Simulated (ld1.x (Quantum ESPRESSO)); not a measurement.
# Pseudopotential generation for calcium: ultrasoft, PBE

Aim: build the potential from the settings below, then test how well it stands in for the atom: other configurations, scattering, ghost states and the plane-wave cutoff that it needs.

Method: ld1.x (Quantum ESPRESSO) 7.5, PBE, scalar-relativistic.

## 1. The design

Typed settings, in words:

| Quantity | Value |
| --- | --- |
| element | calcium (Ca, Z = 20) |
| type | ultrasoft |
| frozen core | [Ne] |
| valence charge | 10 |
| reference configuration | 3s2 3p6 3d0 4s2 4p0 |
| partial waves | 3s (bound): rcut 1.80, rcutus 1.90 bohr; 4s (bound): rcut 1.80, rcutus 1.90 bohr; 3p (bound): rcut 1.75, rcutus 2.15 bohr; 4p (bound, empty): rcut 1.75, rcutus 2.15 bohr; 3d (bound, empty): rcut 2.05, rcutus 2.20 bohr; 3d channel at 3.3 Ry: rcut 2.05, rcutus 2.20 bohr |
| local potential | all-electron potential smoothed inside 1.60 bohr (lloc = -2) |
| core correction | Bessel-smoothed model core inside 1.15 bohr |
| augmentation charge | PSQ, inside the norm-conserving radii |

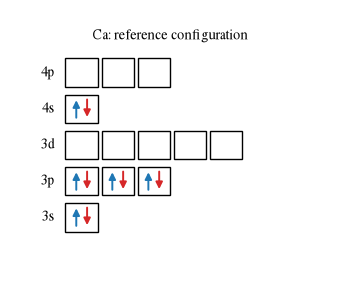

The outer shells as boxes. The arrows follow Hund's rule for the drawing; the calculation itself is spin-unpolarised.

The nodes and maxima of the atom's own shells, from an earlier all-electron run, set the scale for the radii.

All-electron outer shells of the reference configuration (PBE, scalar-relativistic, ld1.x):

| shell | level (eV) | outermost node (bohr) | outermost maximum (bohr) |
| --- | --- | --- | --- |
| 2s | -414.37 | 0.10 | 0.30 |
| 2p | -334.74 | – | 0.25 |
| 3s | -47.09 | 0.45 | 0.99 |
| 3p | -28.01 | 0.42 | 1.04 |
| 4s | -3.77 | 1.43 | 3.42 |
| 3d | -1.95 | – | 1.27 |
| 4p | -1.40 | 1.63 | 4.39 |

## 2. Generating the potential

File Ca.in:

```
 &input
   title='Ca', zed=20., rel=1, dft='PBE', iswitch=3,
   config='[Ar] 3d0 4s2 4p0',
   nld=3, rlderiv=2.40, eminld=-5.0, emaxld=5.0, deld=0.02
 /
 &inputp
   pseudotype=3, tm=.true., lloc=-2, rcloc=1.60,
   nlcc=.true., new_core_ps=.true., rcore=1.15,
   which_augfun='PSQ', rmatch_augfun_nc=.true.,
   file_pseudopw='Ca.UPF', file_wfcaegen='ae.wfc', file_wfcncgen='nc.wfc', file_beta='beta', file_chi='chi', file_wfcusgen='us.wfc'
 /
6
3S  1  0   2.00   0.00  1.80  1.90  0.0
4S  2  0   2.00   0.00  1.80  1.90  0.0
3P  2  1   6.00   0.00  1.75  2.15  0.0
4P  3  1   0.00   0.00  1.75  2.15  0.0
3D  3  2   0.00   0.00  2.05  2.20  0.0
3D  3  2   0.00   3.30  2.05  2.20  0.0
 &test
   configts(1)='3s2 3p6 3d0 4s2 4p0'
 /
```

Started as:

```bash
$ ld1.x < Ca.in > Ca.out
```

The output, Ca.out (without the banner and most projector matrices):

```text
     Program LD1 v.7.5
     --------------------------- All-electron run ----------------------------

     Ca
     scalar relativistic calculation

     atomic number is 20.00
     dft =PBE   lsd =0 sic =0 latt =0  beta=0.20 tr2=1.0E-14
     Exchange-correlation= PBE
                           (   1   4   3   4   0   0   0)
     mesh =1169 r(mesh) =  99.90979 a.u. xmin = -7.00 dx = 0.01250
     1 Ry =  13.60569312 eV, c = 137.03599908

     n l     nl                  e(Ry)          e(Ha)          e(eV)
     1 0     1S 1( 2.00)      -290.2763      -145.1381     -3949.4098
     2 0     2S 1( 2.00)       -30.4557       -15.2279      -414.3711
     2 1     2P 1( 6.00)       -24.6029       -12.3014      -334.7390
     3 0     3S 1( 2.00)        -3.4612        -1.7306       -47.0917
     3 1     3P 1( 6.00)        -2.0586        -1.0293       -28.0081
     3 2     3D 1( 0.00)        -0.1431        -0.0715        -1.9466
     4 0     4S 1( 2.00)        -0.2768        -0.1384        -3.7662
     4 1     4P 1( 0.00)        -0.1031        -0.0515        -1.4026

     final scf error:  2.2E-15 reached in  24 iterations

     Etot =   -1360.652303 Ry,    -680.326152 Ha,  -18512.617684 eV

     Ekin =    1369.896479 Ry,     684.948239 Ha,   18638.391102 eV
     Encl =   -3231.492647 Ry,   -1615.746324 Ha,  -43966.697284 eV
     Eh   =     572.906199 Ry,     286.453100 Ha,    7794.785934 eV
     Exc  =     -71.962334 Ry,     -35.981167 Ha,    -979.097437 eV

     normalization and overlap integrals

     s(1S/1S) =  1.000000  <r> =   0.0768  <r2> =    0.0079  r(max) =   0.0500
     s(2S/2S) =  1.000000  <r> =   0.3643  <r2> =    0.1572  r(max) =   0.2987
     s(2P/2P) =  1.000000  <r> =   0.3278  <r2> =    0.1330  r(max) =   0.2477
     s(3S/3S) =  1.000000  <r> =   1.1560  <r2> =    1.5427  r(max) =   0.9918
     s(3P/3P) =  1.000000  <r> =   1.2711  <r2> =    1.9075  r(max) =   1.0427
     s(3D/3D) =  1.000000  <r> =   2.3741  <r2> =    7.9611  r(max) =   1.2735
     s(4S/4S) =  1.000000  <r> =   4.0202  <r2> =   18.5504  r(max) =   3.4187
     s(4P/4P) =  1.000000  <r> =   5.4077  <r2> =   34.0718  r(max) =   4.3897

     ------------------------ End of All-electron run ------------------------

     --------------------- Generating US pseudopotential ---------------------

      Generating local potential from pseudized AE potential:
      Matching radius rcloc =   1.6000
      Enforcing V''(0)=0 (lloc=-2)

      Local pseudo, rcloc= 1.615 Estimated cut-off energy=    11.99 Ry

      Computing core charge for nlcc:

       r > 1.15 : true rho core
      Core charge pseudized with two Bessel functions
      Integrated core pseudo-charge :   0.38
      Wfc-us  3S rcutus= 1.924  Estimated cut-off energy=    14.63 Ry
      Wfc-us  4S rcutus= 1.924  Estimated cut-off energy=    29.92 Ry
      Wfc-us  3P rcutus= 2.126  Estimated cut-off energy=    18.66 Ry
      Wfc-us  4P rcutus= 2.126  Estimated cut-off energy=    35.02 Ry
      Wfc-us  3D rcutus= 2.180  Estimated cut-off energy=    23.90 Ry
      Wfc-us  3D rcutus= 2.180  Estimated cut-off energy=    22.60 Ry

     Q pseudized with Bessel functions
     Expected ecutrho=     112.9394 due to l1=  1   l2=  2

     ------------------- End of pseudopotential generation -------------------

     [... the all-electron block is printed once more ...]


     Computing logarithmic derivative in   2.39417
     Computing logarithmic derivative in   2.39417
     Computing the partial wave expansion
     R is outside the sphere for l=    0 j= 0.00
     R is outside the sphere for l=    0 j= 0.00
     R is outside the sphere for l=    1 j= 0.00
     R is outside the sphere for l=    1 j= 0.00
     R is outside the sphere for l=    2 j= 0.00
     R is outside the sphere for l=    2 j= 0.00

     ---------------------- Testing the pseudopotential ----------------------

     Ca
     scalar relativistic calculation

     atomic number is 20.00   valence charge is 10.00
     dft =PBE   lsd =0 sic =0 latt =0  beta=0.20 tr2=1.0E-14
     mesh =1169 r(mesh) =  99.90979 xmin = -7.00 dx = 0.01250

     n l     nl             e AE (Ry)        e PS (Ry)    De AE-PS (Ry)
     1 0     3S   1( 2.00)       -3.46117       -3.46120        0.00003
     2 1     3P   1( 6.00)       -2.05856       -2.05859        0.00003
     3 2     3D   1( 0.00)       -0.14307       -0.14309        0.00002
     2 0     4S   1( 2.00)       -0.27681       -0.27682        0.00001
     3 1     4P   1( 0.00)       -0.10309       -0.10309        0.00000

     eps = 2.7E-16  iter =  6

     Etot =   -1360.652303 Ry,    -680.326152 Ha,  -18512.617684 eV
     Etotps =   -74.726620 Ry,     -37.363310 Ha,   -1016.707466 eV

     Ekin =      18.611111 Ry,       9.305555 Ha,     253.217064 eV
     Encl =    -139.494722 Ry,     -69.747361 Ha,   -1897.922384 eV
     Ehrt =      57.294857 Ry,      28.647428 Ha,     779.536235 eV
     Ecxc =     -10.650948 Ry,      -5.325474 Ha,    -144.913537 eV
     (Ecc =      -0.361788 Ry,      -0.180894 Ha,      -4.922373 eV)
     Epseu=      -0.486917 Ry,      -0.243459 Ha,      -6.624845 eV

     ---------------------- End of pseudopotential test ----------------------
```

Run time: 2.7 s. Hardware: 1 thread of Neoverse-V1, shared host. (Generation and the later configuration tests together.)

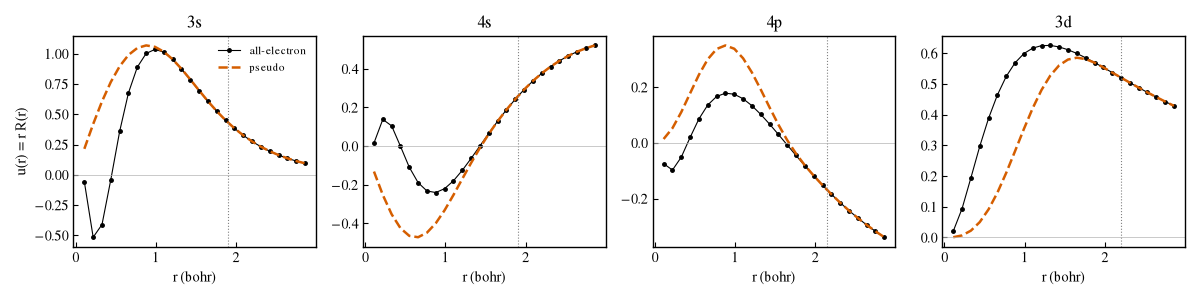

Bound waves of the atom and their pseudo partners (3s, 4s, 4p, 3d), with the matching radii dotted. The curves join 26 sampled radii, too few to resolve the innermost nodes.

## 3. Configuration tests

File Ca.test.in:

```
 &input
   title='Ca', zed=20., rel=1, dft='PBE', iswitch=2,
   config='[Ar] 3d0 4s2 4p0'
 /
 &test
   file_pseudo='Ca.UPF', nconf=8,
   configts(1)='3s2 3p6 3d0 4s2 4p0',
   configts(2)='3s2 3p6 3d0 4s1 4p0',
   configts(3)='3s2 3p6 3d0 4s0 4p0',
   configts(4)='3s2 3p6 3d0 4s1.5 4p0',
   configts(5)='3s1 3p6 3d0 4s2 4p0',
   configts(6)='3s2 3p6 3d0 4s1 4p1',
   configts(7)='3s2 3p6 3d1 4s0 4p0',
   configts(8)='3s2 3p6 3d1 4s1 4p0'
 /
```

Started as:

```bash
$ ld1.x < Ca.test.in > Ca.test.out
```

Ca.test.out, the pseudopotential blocks:

```text
     ---------------------- Testing the pseudopotential ----------------------

     Ca
     scalar relativistic calculation

     atomic number is 20.00   valence charge is 10.00
     dft =PBE   lsd =0 sic =0 latt =0  beta=0.20 tr2=1.0E-14
     mesh =1169 r(mesh) =  99.90979 xmin = -7.00 dx = 0.01250

     n l     nl             e AE (Ry)        e PS (Ry)    De AE-PS (Ry)
     1 0     3S   1( 2.00)       -3.46117       -3.46120        0.00003
     2 1     3P   1( 6.00)       -2.05856       -2.05859        0.00003
     3 2     3D   1( 0.00)       -0.14307       -0.14309        0.00002
     2 0     4S   1( 2.00)       -0.27681       -0.27682        0.00001
     3 1     4P   1( 0.00)       -0.10309       -0.10309        0.00000

     eps = 2.6E-16  iter =  6

     Etot =   -1360.652303 Ry,    -680.326152 Ha,  -18512.617684 eV
     Etotps =   -74.726620 Ry,     -37.363310 Ha,   -1016.707466 eV

     Ekin =      18.611111 Ry,       9.305555 Ha,     253.217064 eV
     Encl =    -139.494722 Ry,     -69.747361 Ha,   -1897.922385 eV
     Ehrt =      57.294857 Ry,      28.647428 Ha,     779.536235 eV
     Ecxc =     -10.650948 Ry,      -5.325474 Ha,    -144.913537 eV
     (Ecc =      -0.361788 Ry,      -0.180894 Ha,      -4.922373 eV)
     Epseu=      -0.486917 Ry,      -0.243459 Ha,      -6.624845 eV

     ---------------------- End of pseudopotential test ----------------------

     ---------------------- Testing the pseudopotential ----------------------

     Ca
     [...]
     n l     nl             e AE (Ry)        e PS (Ry)    De AE-PS (Ry)
     1 0     3S   1( 2.00)       -3.96840       -3.96785       -0.00055
     2 1     3P   1( 6.00)       -2.56374       -2.56234       -0.00141
     3 2     3D   1( 0.00)       -0.61281       -0.61175       -0.00105
     2 0     4S   1( 1.00)       -0.65894       -0.65884       -0.00010
     3 1     4P   1( 0.00)       -0.43600       -0.43512       -0.00088

     eps = 7.4E-17  iter = 10

     Etot =   -1360.188587 Ry,    -680.094293 Ha,  -18506.308498 eV
     Etotps =   -74.263033 Ry,     -37.131516 Ha,   -1010.400036 eV
     dEtot_ae =       0.463717 Ry
     dEtot_ps =       0.463588 Ry,   Delta E=       0.000129 Ry

     [...]
     ---------------------- End of pseudopotential test ----------------------

     ---------------------- Testing the pseudopotential ----------------------

     Ca
     [...]
     n l     nl             e AE (Ry)        e PS (Ry)    De AE-PS (Ry)
     1 0     3S   1( 2.00)       -4.57425       -4.58158        0.00733  !
     2 1     3P   1( 6.00)       -3.16483       -3.16882        0.00399
     3 2     3D   1( 0.00)       -1.17112       -1.17426        0.00314
     2 0     4S   1( 0.00)       -1.06864       -1.07240        0.00376
     3 1     4P   1( 0.00)       -0.78384       -0.78165       -0.00218

     eps = 7.3E-15  iter = 12

     Etot =   -1359.319767 Ry,    -679.659883 Ha,  -18494.487606 eV
     Etotps =   -73.393037 Ry,     -36.696518 Ha,    -998.563135 eV
     dEtot_ae =       1.332536 Ry
     dEtot_ps =       1.333584 Ry,   Delta E=      -0.001048 Ry

     [...]
     ---------------------- End of pseudopotential test ----------------------

     ---------------------- Testing the pseudopotential ----------------------

     Ca
     [...]
     n l     nl             e AE (Ry)        e PS (Ry)    De AE-PS (Ry)
     1 0     3S   1( 2.00)       -3.70124       -3.70037       -0.00087
     2 1     3P   1( 6.00)       -2.29785       -2.29670       -0.00115
     3 2     3D   1( 0.00)       -0.36541       -0.36461       -0.00079
     2 0     4S   1( 1.50)       -0.46168       -0.46147       -0.00021
     3 1     4P   1( 0.00)       -0.26285       -0.26251       -0.00033

     eps = 2.8E-15  iter = 14

     Etot =   -1360.468290 Ry,    -680.234145 Ha,  -18510.114061 eV
     Etotps =   -74.542651 Ry,     -37.271325 Ha,   -1014.204430 eV
     dEtot_ae =       0.184013 Ry
     dEtot_ps =       0.183970 Ry,   Delta E=       0.000043 Ry

     [...]
     ---------------------- End of pseudopotential test ----------------------

     ---------------------- Testing the pseudopotential ----------------------

     Ca
     [...]
     n l     nl             e AE (Ry)        e PS (Ry)    De AE-PS (Ry)
     1 0     3S   1( 1.00)       -4.53521       -4.51445       -0.02075  !
     2 1     3P   1( 6.00)       -3.09612       -3.06808       -0.02804  !
     3 2     3D   1( 0.00)       -1.02541       -1.00902       -0.01639  !
     2 0     4S   1( 2.00)       -0.80226       -0.80430        0.00204
     3 1     4P   1( 0.00)       -0.53608       -0.52097       -0.01511  !

     eps = 7.1E-16  iter = 14

     Etot =   -1356.666513 Ry,    -678.333256 Ha,  -18458.388240 eV
     Etotps =   -70.749326 Ry,     -35.374663 Ha,    -962.593624 eV
     dEtot_ae =       3.985791 Ry
     dEtot_ps =       3.977294 Ry,   Delta E=       0.008497 Ry

     [...]
     ---------------------- End of pseudopotential test ----------------------

     ---------------------- Testing the pseudopotential ----------------------

     Ca
     [...]
     n l     nl             e AE (Ry)        e PS (Ry)    De AE-PS (Ry)
     1 0     3S   1( 2.00)       -3.56132       -3.56659        0.00527  !
     2 1     3P   1( 6.00)       -2.15731       -2.16018        0.00286
     3 2     3D   1( 0.00)       -0.22273       -0.22433        0.00160
     2 0     4S   1( 1.00)       -0.32482       -0.32553        0.00072
     3 1     4P   1( 1.00)       -0.14269       -0.14235       -0.00035

     eps = 1.2E-15  iter = 10

     Etot =   -1360.474315 Ry,    -680.237158 Ha,  -18510.196032 eV
     Etotps =   -74.548174 Ry,     -37.274087 Ha,   -1014.279583 eV
     dEtot_ae =       0.177988 Ry
     dEtot_ps =       0.178446 Ry,   Delta E=      -0.000458 Ry

     [...]
     ---------------------- End of pseudopotential test ----------------------

     ---------------------- Testing the pseudopotential ----------------------

     Ca
     [...]
     n l     nl             e AE (Ry)        e PS (Ry)    De AE-PS (Ry)
     1 0     3S   1( 2.00)       -3.68047       -3.68061        0.00014
     2 1     3P   1( 6.00)       -2.29163       -2.29161       -0.00002
     3 2     3D   1( 1.00)       -0.41801       -0.41720       -0.00081
     2 0     4S   1( 0.00)       -0.56393       -0.56409        0.00016
     3 1     4P   1( 0.00)       -0.36433       -0.36446        0.00013

     eps = 2.0E-15  iter =  9

     Etot =   -1360.087209 Ry,    -680.043605 Ha,  -18504.929187 eV
     Etotps =   -74.161113 Ry,     -37.080557 Ha,   -1009.013350 eV
     dEtot_ae =       0.565094 Ry
     dEtot_ps =       0.565507 Ry,   Delta E=      -0.000413 Ry

     [...]
     ---------------------- End of pseudopotential test ----------------------

     ---------------------- Testing the pseudopotential ----------------------

     Ca
     [...]
     n l     nl             e AE (Ry)        e PS (Ry)    De AE-PS (Ry)
     1 0     3S   1( 2.00)       -3.29334       -3.29672        0.00337
     2 1     3P   1( 6.00)       -1.90181       -1.90508        0.00327
     3 2     3D   1( 1.00)       -0.05606       -0.05673        0.00068
     2 0     4S   1( 1.00)       -0.24372       -0.24443        0.00072
     3 1     4P   1( 0.00)       -0.09061       -0.09051       -0.00010

     eps = 2.0E-15  iter = 12

     Etot =   -1360.484559 Ry,    -680.242280 Ha,  -18510.335414 eV
     Etotps =   -74.559187 Ry,     -37.279594 Ha,   -1014.429418 eV
     dEtot_ae =       0.167744 Ry
     dEtot_ps =       0.167433 Ry,   Delta E=       0.000310 Ry

     [...]
     ---------------------- End of pseudopotential test ----------------------
```

Excitation and ionisation energies from 3s2 3p6 3d0 4s2 4p0, with the error of the potential. The frozen-core shift comes from a second all-electron run, not shown, with the core orbitals held at their reference shape; it is that run's ΔE less the relaxed one.

```tsv
valence configuration	charge	ΔE all-electron (eV)	error AE − PS (meV)	frozen-core shift (meV)
3s2 3p6 3d0 4s1 4p0	+1	6.309	+1.8	+0.1
3s2 3p6 3d0 4s0 4p0	+2	18.130	-14	+0.3
3s2 3p6 3d0 4s1.5 4p0	+0.5	2.504	+0.6	0.0
3s1 3p6 3d0 4s2 4p0	+1	54.229	+116	+4.7
3s2 3p6 3d0 4s1 4p1	0	2.422	-6.2	0.0
3s2 3p6 3d1 4s0 4p0	+1	7.688	-5.6	+2.6
3s2 3p6 3d1 4s1 4p0	0	2.282	+4.2	+1.6
```

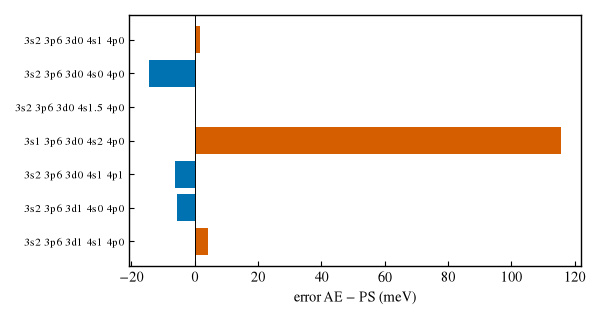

Error of the potential in each test configuration.

## 4. Logarithmic derivatives

Taken from the files of the generation run. The phase is arctan(r·u′/u) with u = r·R, unwrapped, with energies in Ry. A pole is an energy at which the radial function vanishes at the test radius. The pseudo phase is shifted by a multiple of π to meet the all-electron one at the reference energy. Levels narrower than the energy grid can be missing from the poles. Left out: s, where the overlap operator is not positive , so their phases aren't trusted. The last column is the largest difference on the grid between −1 and +1 Ry.

```tsv
channel	radius (bohr)	reference (Ry)	poles AE	poles PS	window around the reference with phases within 0.05 rad (Ry)	largest difference near zero (rad)
p	2.39	-0.10	-1.80	-1.80, 4.77	below 1.7	0.006
d	2.39	-0.14	0.52	0.56	the whole range	0.019
```

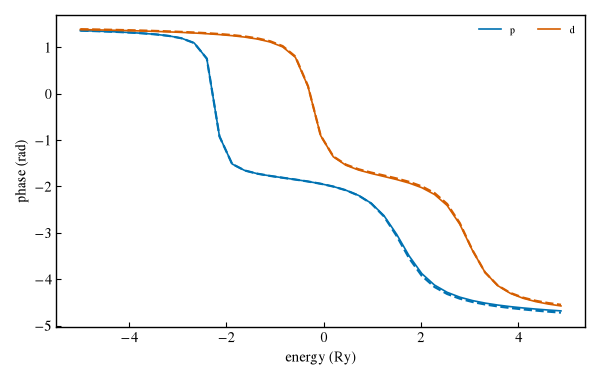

All-electron (solid) and pseudo (dashed) phases against energy.

## 5. Plane-wave convergence, by spherical Bessel functions

This step uses the generator's waves and projectors in a separate script. Basis: spherical Bessel functions vanishing at 20 bohr, q² up to the cutoff; potential fixed at the reference.

No cutoffs are read. The overlap operator is not positive in s (lowest eigenvalue -4.100), so the test is not defined there. The ghost test is not conclusive.

## 6. Results

| quantity | value |
| --- | --- |
| cutoffs | not determined |
| bound ghosts | not determined |
| largest test error (AE − PS) | +116 meV, for 3s1 3p6 3d0 4s2 4p0 |
| largest phase difference near zero energy, channels read | 0.019 rad |
| lowest eigenvalue of the overlap (Bessel basis) | -4.100 (s) |
| density cutoff estimated by the generator | 113 Ry |

What this shows: The overlap operator is not positive definite in s, so a plane-wave run would break down once the basis is large enough. By total energies transferability is fair for so large an energy: the largest error is 116 meV on 54.2 eV, for 3s1 3p6 3d0 4s2 4p0. That test lies far up in energy; among those under 40 eV, nearer to bonding, the largest error is 14 meV. Freezing the core alone would shift it much less, so the error comes from the pseudisation. No cutoffs are read. Ghosts could not be judged. Near zero energy the phases of the channels with partial waves that could be evaluated agree within 0.019 rad. These are tests on the free atom; a crystal test is still owed.
